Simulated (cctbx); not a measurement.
# Structure factors of HfIr₃: free atoms against the crystal

HfIr₃ in the cubic space group Pm3̄m; a = 3.965 Å. Static structure factors of the conventional cell, from a density by PBE in GPAW (a 450 eV cutoff and 6 × 6 × 6 k-points), are set against those of free spherical atoms at the same places. The cell and the atoms were relaxed with PBE first.

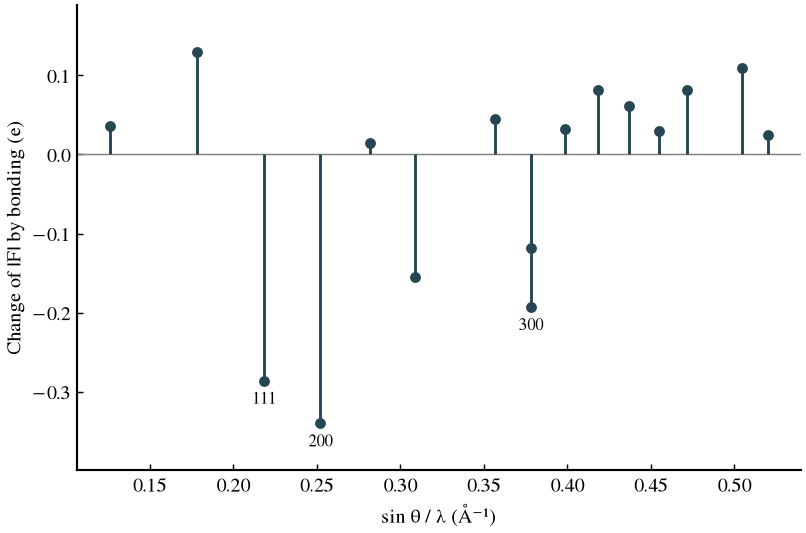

Among the reflections shown the largest change is on 200: |F| goes from 240.59 to 240.25 e, a change of −0.1 %.

```
reflection  d (Å)  free atoms (e)  crystal (e)  change (e)
       100  3.965            4.99         5.02       0.036
       110  2.803            4.54         4.67       0.129
       111  2.289          250.57       250.29      −0.286
       200  1.982          240.59       240.25      −0.340
       210  1.773            3.81         3.82       0.015
       211  1.619            3.72         3.57      −0.155
       220  1.402          212.05       212.09       0.045
       221  1.321            3.62         3.51      −0.118
```

The structure is taken as given: this run doesn't tell whether it is the form that the compound takes at room conditions.

Unless a measurement is named, the values are calculated.

Measured cost of this study's runs, whether or not they are used above (HfIr3), on shared hosts:

| program | run | level | atoms | k-mesh | cutoff | hardware | wall time |
| --- | --- | --- | --- | --- | --- | --- | --- |
| GPAW | SCF and density | PBE | 4 | 6×6×6 | 450 eV | 4 MPI ranks of Arm Neoverse N1 | 17 s |
| cctbx | structure factors | – | – | – | – | 1 thread of Arm Neoverse N1 | 0.42 s |

Each time is that of one step. Some steps read the files of earlier runs, which need not all be listed here.
